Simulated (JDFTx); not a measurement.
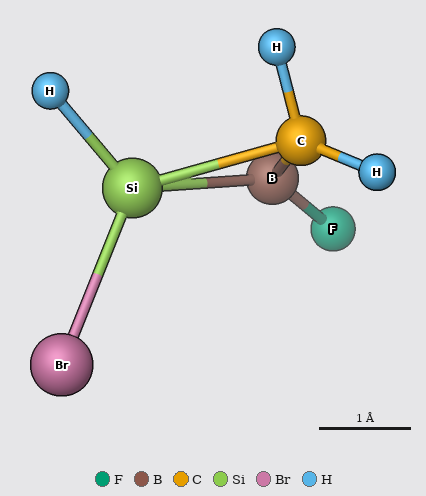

Fig. 1: The structure as given in the input (ball-and-stick view of the molecule without its box, seen at a tilt). An atom can appear more than once, as a periodic image.

## CH$_{3}$BBrFSi: single-point calculation

System: CH$_{3}$BBrFSi (8 atoms in the cell).
Method: Kohn-Sham DFT of a periodic cell, PW91, PseudoDojo-SR-PBE-0.5-standard, no spin polarisation (JDFTx 1.7.0 (patched build)).

Input
```
lattice \
   13.0000000000     0.0000000000     0.0000000000 \
    0.0000000000    12.0000000000     0.0000000000 \
    0.0000000000     0.0000000000    14.0000000000
latt-scale 1.889726124626 1.889726124626 1.889726124626
coords-type Lattice
ion F      0.4297769200     0.4054083300     0.6486107100 1
ion B      0.4830000000     0.4265250000     0.5712107100 1
ion C      0.5713923100     0.5035666700     0.5457607100 1
ion Si     0.4786076900     0.4733416700     0.4393250000 1
ion Br     0.3652461500     0.5980916700     0.3892321400 1
ion H      0.5958307700     0.5763083300     0.5862678600 1
ion H      0.6367538500     0.4629250000     0.5104750000 1
ion H      0.5372538500     0.4314000000     0.3562464300 1

ion-species pseudo/F.upf
ion-species pseudo/B.upf
ion-species pseudo/C.upf
ion-species pseudo/Si.upf
ion-species pseudo/Br.upf
ion-species pseudo/H.upf
elec-cutoff 42
elec-ex-corr gga-PW91
kpoint-folding 1 1 1
elec-n-bands 21
electronic-minimize nIterations 100 energyDiffThreshold 1e-07
coulomb-interaction Isolated
coulomb-truncation-embed 0.501000 0.501750 0.502429
core-overlap-check none
converge-empty-states yes
forces-output-coords Cartesian

dump-name run.$VAR
dump End Ecomponents EigStats BandEigs Kpoints Forces Dipole ElecDensity Dtot KEdensity
```

Machine: 1 thread of Arm Neoverse V2, 24 GiB of memory available, shared host.

Launch command:
```bash
jdftx -c 1 -i SiBH3CBrF.in -o SiBH3CBrF.out
```

Output
```
*************** JDFTx 1.7.0 (patched build) ***************

Input parsed successfully to the following command list (including defaults):
[... the input with its defaults ...]

---------- Setting up symmetries ----------

Found 8 point-group symmetries of the bravais lattice
Found 1 space-group symmetries with basis
Applied RMS atom displacement 0 bohrs to make symmetries exact.

---------- Initializing the Grid ----------
R =
[      24.5664            0            0  ]
[            0      22.6767            0  ]
[            0            0      26.4562  ]
unit cell volume = 14738.4
G =
[   0.255763          0          0  ]
[          0   0.277077          0  ]
[          0          0   0.237494  ]
Minimum fftbox size, Smin = [  144  136  156  ]
Chosen fftbox size, S = [  144  140  160  ]

---------- Exchange Correlation functional ----------
Initalized PW91 GGA exchange.
Initalized PW91 GGA correlation.

---------- Setting up pseudopotentials ----------
Width of ionic core gaussian charges (only for fluid interactions / plotting) set to 0

Reading pseudopotential file 'pseudo/F.upf':
  'F' pseudopotential, 'PBE' functional
  Generated using ONCVPSP code by D. R. Hamann
  7 valence electrons, 2 orbitals, 5 projectors, 832 radial grid points, with lMax = 2
    2S    l: 0   occupation:  2.0   eigenvalue: -1.098789
    2P    l: 1   occupation:  5.0   eigenvalue: -0.408344
  Core radius for overlap checks: 1.56 bohrs.

Reading pseudopotential file 'pseudo/B.upf':
  'B' pseudopotential, 'PBE' functional
  Generated using ONCVPSP code by D. R. Hamann
  3 valence electrons, 2 orbitals, 4 projectors, 1001 radial grid points, with lMax = 1
    2S    l: 0   occupation:  2.0   eigenvalue: -0.347027
    2P    l: 1   occupation:  1.0   eigenvalue: -0.132548
  Core radius for overlap checks: 1.18 bohrs.

Reading pseudopotential file 'pseudo/C.upf':
  'C' pseudopotential, 'PBE' functional
  Generated using ONCVPSP code by D. R. Hamann
  4 valence electrons, 2 orbitals, 4 projectors, 1001 radial grid points, with lMax = 1
    2S    l: 0   occupation:  2.0   eigenvalue: -0.505335
    2P    l: 1   occupation:  2.0   eigenvalue: -0.194238
  Core radius for overlap checks: 1.21 bohrs.

Reading pseudopotential file 'pseudo/Si.upf':
  'Si' pseudopotential, 'PBE' functional
  Generated using ONCVPSP code by D. R. Hamann
  4 valence electrons, 2 orbitals, 6 projectors, 1001 radial grid points, with lMax = 2
    3S    l: 0   occupation:  2.0   eigenvalue: -0.397365
    3P    l: 1   occupation:  2.0   eigenvalue: -0.149981
  Core radius for overlap checks: 1.86 bohrs.

Reading pseudopotential file 'pseudo/Br.upf':
  'Br' pseudopotential, 'PBE' functional
  Generated using ONCVPSP code by D. R. Hamann
  7 valence electrons, 2 orbitals, 6 projectors, 1001 radial grid points, with lMax = 2
    4S    l: 0   occupation:  2.0   eigenvalue: -0.739928
    4P    l: 1   occupation:  5.0   eigenvalue: -0.288839
  Core radius for overlap checks: 1.88 bohrs.

Reading pseudopotential file 'pseudo/H.upf':
  'H' pseudopotential, 'PBE' functional
  Generated using ONCVPSP code by D. R. Hamann
  1 valence electrons, 1 orbitals, 3 projectors, 1001 radial grid points, with lMax = 1
    1S    l: 0   occupation:  1.0   eigenvalue: -0.238602
  Core radius for overlap checks: 0.96 bohrs.

Initialized 6 species with 8 total atoms.

Folded 1 k-points by 1x1x1 to 1 k-points.

---------- Setting up k-points, bands, fillings ----------
No reducable k-points.
Computing the number of bands and number of electrons
Calculating initial fillings.
Turning on subspace rotations due to non-scalar fillings.
nElectrons:  28.000000   nBands: 21   nStates: 1

----- Setting up reduced wavefunction bases (one per k-point) -----
average nbasis = 191625.000 , ideal nbasis = 191609.558

---------- Setting up coulomb interaction ----------
Setting up double-sized grid for truncated Coulomb potentials:
R =
[      49.1329            0            0  ]
[            0      45.3534            0  ]
[            0            0      52.9123  ]
unit cell volume = 117907
G =
[   0.127881          0          0  ]
[          0   0.138538          0  ]
[          0          0   0.118747  ]
Chosen fftbox size, S = [  288  280  320  ]
Integer grid location selected as the embedding center:
   Grid: [  72  70  80  ]
   Lattice: [  0.501  0.50175  0.502429  ]
   Cartesian: [  12.3078  11.378  13.2923  ]
Constructing Wigner-Seitz cell: 6 faces (6 quadrilaterals, 0 hexagons)
Range-separation parameter for embedded mesh potentials due to point charges: 0.521075 bohrs.
Constructing Wigner-Seitz cell: 6 faces (6 quadrilaterals, 0 hexagons)
Gaussian width for range separation: 2.38943 bohrs.
FFT grid for long-range part: [ 288 280 320 ].
Planning fourier transform ... Done.
Computing truncated long-range part in real space ... Done.
Adding short-range part in reciprocal space ... Done.

---------- Allocating electronic variables ----------
Initializing wave functions:  linear combination of atomic orbitals
F pseudo-atom occupations:   s ( 2 )  p ( 5 )
B pseudo-atom occupations:   s ( 2 )  p ( 1 )
C pseudo-atom occupations:   s ( 2 )  p ( 2 )
Si pseudo-atom occupations:   s ( 2 )  p ( 2 )
Br pseudo-atom occupations:   s ( 2 )  p ( 5 )
H pseudo-atom occupations:   s ( 1 )
	FillingsUpdate:  mu: -0.198673176  nElectrons: 28.000000
LCAOMinimize: Iter:   0  Etot: -51.4082830750168327  |grad|_K:  2.926e-02  alpha:  1.000e+00
	FillingsUpdate:  mu: -0.200000000  nElectrons: 28.000000
LCAOMinimize: Iter:   1  Etot: -51.5141952005631936  |grad|_K:  5.118e-03  alpha:  3.541e-01  linmin: -3.891e-01  cgtest:  6.880e-01
LCAOMinimize: Encountered beta<0, resetting CG.
	FillingsUpdate:  mu: -0.200000000  nElectrons: 28.000000
LCAOMinimize: Iter:   2  Etot: -51.5176449034353467  |grad|_K:  1.188e-03  alpha:  4.640e-01  linmin:  9.346e-02  cgtest: -1.683e-01
	FillingsUpdate:  mu: -0.200000000  nElectrons: 28.000000
LCAOMinimize: Iter:   3  Etot: -51.5178610514497279  |grad|_K:  4.321e-04  alpha:  5.768e-01  linmin: -9.853e-04  cgtest:  2.366e-01
LCAOMinimize: None of the convergence criteria satisfied after 3 iterations.

-------- Electronic minimization -----------
ElecMinimize: Iter:   0  Etot: -51.517861051449678  |grad|_K:  3.553e-04  alpha:  1.000e+00
	SubspaceRotationAdjust: set factor to 1
ElecMinimize: Iter:   1  Etot: -51.827474437421131  |grad|_K:  2.025e-04  alpha:  6.109e-01  linmin:  3.594e-03
	SubspaceRotationAdjust: set factor to 1.18
ElecMinimize: Iter:   2  Etot: -51.900541230559284  |grad|_K:  9.924e-05  alpha:  4.481e-01  linmin: -2.430e-04
	SubspaceRotationAdjust: set factor to 1.43
ElecMinimize: Iter:   3  Etot: -51.928179851698481  |grad|_K:  5.826e-05  alpha:  6.916e-01  linmin: -1.661e-04
	SubspaceRotationAdjust: set factor to 1.67
ElecMinimize: Iter:   4  Etot: -51.935612106894268  |grad|_K:  3.709e-05  alpha:  5.395e-01  linmin:  1.910e-05
	SubspaceRotationAdjust: set factor to 1.94
ElecMinimize: Iter:   5  Etot: -51.938980744780622  |grad|_K:  2.020e-05  alpha:  6.092e-01  linmin:  7.310e-06
	SubspaceRotationAdjust: set factor to 2.25
ElecMinimize: Iter:   6  Etot: -51.939971360338312  |grad|_K:  1.443e-05  alpha:  6.038e-01  linmin:  4.017e-05
	SubspaceRotationAdjust: set factor to 2.61
ElecMinimize: Iter:   7  Etot: -51.940452782629791  |grad|_K:  8.015e-06  alpha:  5.768e-01  linmin:  1.238e-05
	SubspaceRotationAdjust: set factor to 2.88
ElecMinimize: Iter:   8  Etot: -51.940626065071484  |grad|_K:  5.143e-06  alpha:  6.712e-01  linmin:  1.418e-05
	SubspaceRotationAdjust: set factor to 3.14
ElecMinimize: Iter:   9  Etot: -51.940686302235278  |grad|_K:  3.126e-06  alpha:  5.668e-01  linmin:  1.664e-06
	SubspaceRotationAdjust: set factor to 3.11
ElecMinimize: Iter:  10  Etot: -51.940711461969173  |grad|_K:  1.885e-06  alpha:  6.398e-01  linmin: -6.935e-07
	SubspaceRotationAdjust: set factor to 3.39
ElecMinimize: Iter:  11  Etot: -51.940719767641554  |grad|_K:  1.261e-06  alpha:  5.805e-01  linmin:  7.514e-07
	SubspaceRotationAdjust: set factor to 3.64
ElecMinimize: Iter:  12  Etot: -51.940723603721921  |grad|_K:  7.877e-07  alpha:  5.999e-01  linmin: -2.701e-06
	SubspaceRotationAdjust: set factor to 3.8
ElecMinimize: Iter:  13  Etot: -51.940725129089500  |grad|_K:  5.184e-07  alpha:  6.107e-01  linmin: -4.380e-06
	SubspaceRotationAdjust: set factor to 3.75
ElecMinimize: Iter:  14  Etot: -51.940725755103678  |grad|_K:  3.391e-07  alpha:  5.786e-01  linmin: -3.576e-06
	SubspaceRotationAdjust: set factor to 3.29
ElecMinimize: Iter:  15  Etot: -51.940726022878493  |grad|_K:  2.253e-07  alpha:  5.784e-01  linmin: -2.470e-06
	SubspaceRotationAdjust: set factor to 2.67
ElecMinimize: Iter:  16  Etot: -51.940726133981059  |grad|_K:  1.484e-07  alpha:  5.437e-01  linmin: -1.458e-06
	SubspaceRotationAdjust: set factor to 2.57
ElecMinimize: Iter:  17  Etot: -51.940726184950350  |grad|_K:  9.518e-08  alpha:  5.747e-01  linmin: -9.247e-07
	SubspaceRotationAdjust: set factor to 3.02
ElecMinimize: Iter:  18  Etot: -51.940726206867993  |grad|_K:  6.272e-08  alpha:  6.010e-01  linmin:  2.221e-07
ElecMinimize: Converged (|Delta Etot|<1.000000e-07 for 2 iters).
Setting wave functions to eigenvectors of Hamiltonian
Converging empty states (this may take a while): |deigs|: 1.170e-02
WARNING: the partial cores' own exchange and correlation, taken off the total, pulls at atoms by up to 1.0e-03 Eh/a0
   and adds -0.000 GPa to the pressure: cores overlap, or the grid is coarse for them. See exc-core.

# Ionic positions in lattice coordinates:
ion F   0.429776920000000   0.405408330000000   0.648610710000000 1
ion B   0.483000000000000   0.426525000000000   0.571210710000000 1
ion C   0.571392310000000   0.503566670000000   0.545760710000000 1
ion Si   0.478607690000000   0.473341670000000   0.439325000000000 1
ion Br   0.365246150000000   0.598091670000000   0.389232140000000 1
ion H   0.595830770000000   0.576308330000000   0.586267860000000 1
ion H   0.636753850000000   0.462925000000000   0.510475000000000 1
ion H   0.537253850000000   0.431400000000000   0.356246430000000 1

# Forces in Cartesian coordinates:
force F  -0.005388895081946  -0.000693818611360   0.006538840778995 1
force B   0.002691881160848  -0.001681199990335  -0.002572296307162 1
force C   0.001665467071197   0.000488909210852   0.001854186704165 1
force Si  -0.002020280683317  -0.002867768349338  -0.002702663467761 1
force Br  -0.003165338229327   0.003571526832951  -0.001814418878275 1
force H   0.001305088635904   0.002124549923707   0.001675948470391 1
force H   0.002229279504430  -0.000090817292472  -0.001080693297583 1
force H   0.001814460885091  -0.000556496584736  -0.002135062782702 1

# Energy components:
   Eewald =       66.8898966708162845
       EH =      109.0011462550326087
     Eloc =     -244.1864558984765949
      Enl =       -0.3781570633775239
      Exc =      -16.6928668809514917
 Exc_core =        3.4958450379439632
       KE =       29.9298656721447678
-------------------------------------
     Etot =      -51.9407262068679927

IonicMinimize: Iter:   0  Etot: -51.940726206867993  |grad|_K:  2.617e-03
IonicMinimize: None of the convergence criteria satisfied after 0 iterations.

#--- Lowdin population analysis ---
# oxidation-state F -0.227
# oxidation-state B +0.339
# oxidation-state C -0.671
# oxidation-state Si +0.710
# oxidation-state Br -0.162
# oxidation-state H +0.217 +0.250 -0.068

Dumping 'run.eigStats' ...
	eMin: -1.135984 at state 0 ( [ +0.000000 +0.000000 +0.000000 ] spin 0 )
	HOMO: -0.219249 at state 0 ( [ +0.000000 +0.000000 +0.000000 ] spin 0 )
	mu  : -0.131309
	LUMO: -0.096683 at state 0 ( [ +0.000000 +0.000000 +0.000000 ] spin 0 )
	eMax: +0.007406 at state 0 ( [ +0.000000 +0.000000 +0.000000 ] spin 0 )
	HOMO-LUMO gap: +0.122566
	Optical gap  : +0.122566 at state 0 ( [ +0.000000 +0.000000 +0.000000 ] spin 0 )
Done!
```

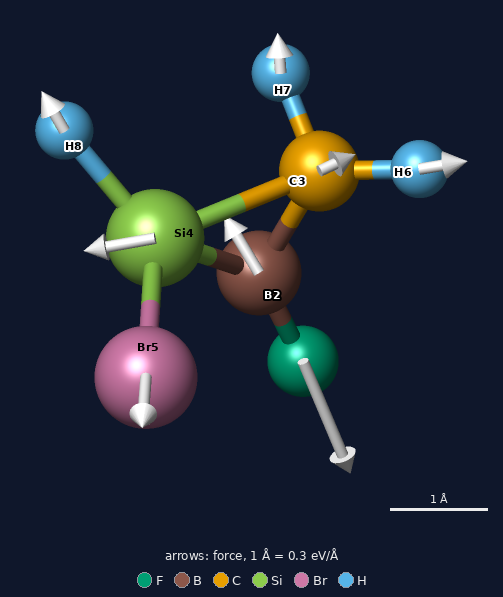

Fig. 2: Forces on the atoms as white arrows (ball-and-stick view of the molecule without its box, seen at a tilt; atoms are numbered from 1 in the order of the input). The largest act on F1 (0.44 eV/Å); Br5 (0.26 eV/Å); Si4 (0.23 eV/Å); B2 (0.21 eV/Å), among others. The geometry is not a stationary point of this energy.

Summary

```csv
quantity,value
outcome,converged
electrons treated,28
free energy,−1413.3792 eV
gap on the k-point mesh,3.34 eV
largest force (length of the vector),0.437 eV/Å
dipole moment,1.68 D
wall time,6.7 min
peak memory,1.5 GiB
```

Notes on the run: WARNING: the partial cores' own exchange and correlation, taken off the total, pulls at atoms by up to 1.0e-03 Eh/a0. Points of doubt noted for this run: forces on coarse density grid.
